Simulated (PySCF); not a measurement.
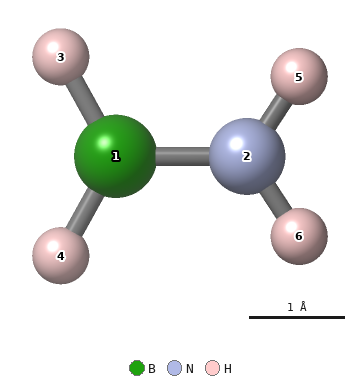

Fig. 1: The structure as given in the input (ball-and-stick view, seen at an oblique angle; atoms are numbered from 1 in the order of the input).

## Frequency calculation of BNH$_{4}$

The run: frequency calculation of BNH$_{4}$. Method and program: RKS PBE0-D4/def2-TZVP, density fitting (PySCF 2.14.0).

The geometry comes from this level: PBE0-D4/def2-TZVP.

## Input file
```python
import json, numpy as np
from pyscf import gto, scf, dft, mp, cc
EV, BOHR = 27.211386245988, 0.529177210903
mol = gto.M(atom="""
B 0.485559 -1.013798 1.211094
N 1.031032 0.259163 1.215515
H 1.117278 -1.914282 0.739066
H -0.603298 -1.180234 1.679623
H 1.939479 0.470884 0.839163
H 0.556730 1.060827 1.595118
""", basis="def2-tzvp", charge=0, spin=0, max_memory=8670, verbose=0)
def mean_field(mol, dm=None):
    mf = dft.RKS(mol, xc="pbe0").density_fit()
    mf.conv_tol = 1e-9; mf.grids.level = 4
    mf.kernel(dm0=dm)
    if not mf.converged: mf = mf.newton().run(mf.mo_coeff, mf.mo_occ)
    assert mf.converged
    return mf
def d4(mol):
    from pyscf.dispersion.dftd4 import DFTD4Dispersion
    real = gto.M(atom=[(mol.atom_pure_symbol(i), mol.atom_coord(i)) for i in range(6)], unit='B', charge=mol.charge, spin=None, basis='def2-svp', verbose=0)
    r = DFTD4Dispersion(real, xc="pbe0", atm=True).get_dispersion(grad=True); return r["energy"], r["gradient"]
def energy_and_gradient(mol, dm=None):
    mf = mean_field(mol, dm); e, g = d4(mol)
    return mf, (mf.e_tot + e) * EV, (mf.nuc_grad_method().kernel()[:6] + g) * EV / BOHR
out = {}
from pyscf.hessian import thermo
mf = mean_field(mol); n = mol.natm; h = mf.Hessian().kernel(); x0 = mol.atom_coords()
for i in range(n):
    for a in range(3):
        g = []
        for s in (1, -1):
            x = x0.copy(); x[i, a] += s * 0.005; g.append(d4(mol.set_geom_(x, unit='B', inplace=False))[1])
        h[i, :, a, :] += (g[0] - g[1]) / 0.01
for i in range(n): h[i, i] -= h[i].sum(0)  # translational sum rule: the analytic Hessian lacks the grid's response
w = thermo.harmonic_analysis(mol, h, imaginary_freq=False)['freq_wavenumber']; r = w[w > 0] * 1.239842e-4; T = [298.15, 498.15, 698.15, 898.15]
print("Vibrations: " + " ".join(f"{a:.2f}" for a in w) + f" cm⁻¹, zero-point energy {r.sum() / 2:.6f} eV")
A = [r.sum() / 2 + 8.617333e-5 * t * np.log(1 - np.exp(-r / 8.617333e-5 / t)).sum() for t in T]
out.update(energy=(mf.e_tot + d4(mol)[0]) * EV, converged=True, hessian=(h.transpose(0, 2, 1, 3).reshape(3 * n, -1) * EV / BOHR**2).round(5).tolist(), temperatures=T, free_energy=A)
out['s2'] = mf.spin_square()[0]; out['nelec'] = mol.nelec
print(f"Total energy {out['energy']:.6f} eV, <S^2> {out['s2']:.4f}")
json.dump(out, open("out.json", "w"), default=float)
```

Hardware: 4 threads of Arm Neoverse V2, 23 GiB of memory available, shared host.

Run as:
```bash
OMP_NUM_THREADS=4 python run.py
```

## What the program printed
```
Vibrations: 628.12 742.50 860.29 1010.10 1135.17 1153.22 1372.59 1645.17 2575.82 2657.67 3615.40 3709.71 cm⁻¹, zero-point energy 1.308391 eV
Total energy -2230.366117 eV, <S^2> 0.0000
```

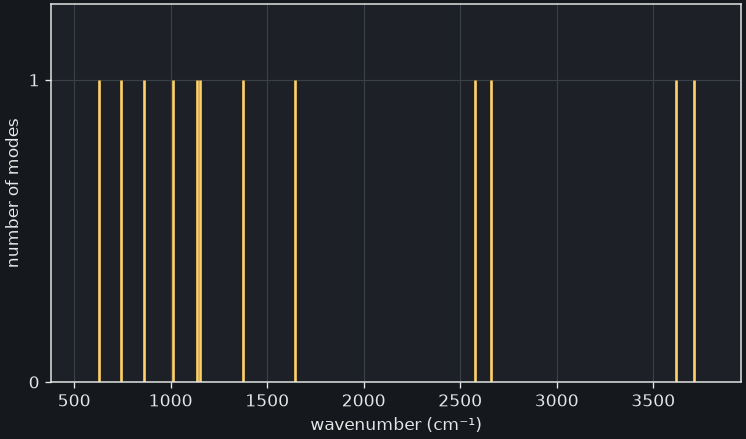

Fig. 2: Harmonic vibrational wavenumbers from the force constants; neighbouring modes closer than 14 cm⁻¹ are counted in one stick. 12 modes from 628 to 3710 cm⁻¹, none imaginary.

## Summary

| quantity | value |
| --- | --- |
| outcome | converged |
| total energy | −2230.3661 eV |
| wall time | 27 s (CPU time 94 s) |
| peak memory | 1.1 GiB |
